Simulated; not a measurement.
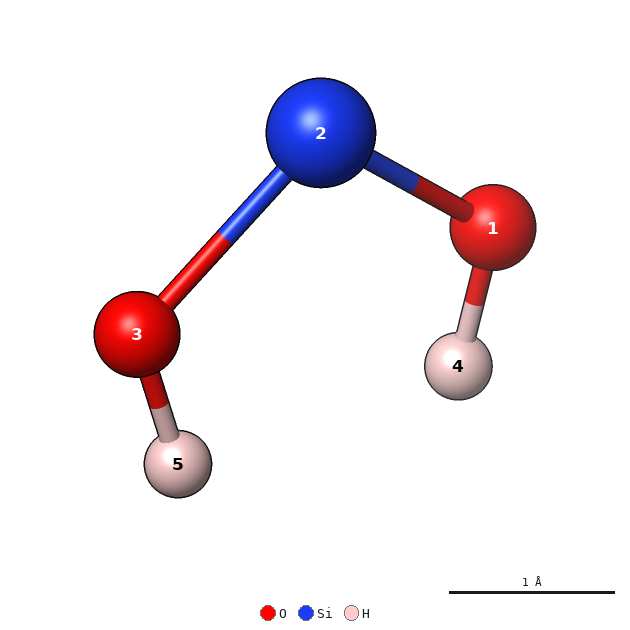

The picture comes from a calculation with the program.

The atoms are numbered. Geometry: moved along internal coordinates away from the minimum.

Give these bond angles: Si2–O1–H4, O1–Si2–O3, Si2–O3–H5.

```tsv
angle	degrees
Si2–O1–H4	117.5
O1–Si2–O3	99.4
Si2–O3–H5	116.1
```

The run behind this (5 atoms in its input) took 1 s on 2 threads (processor not recorded). The program was a development build.
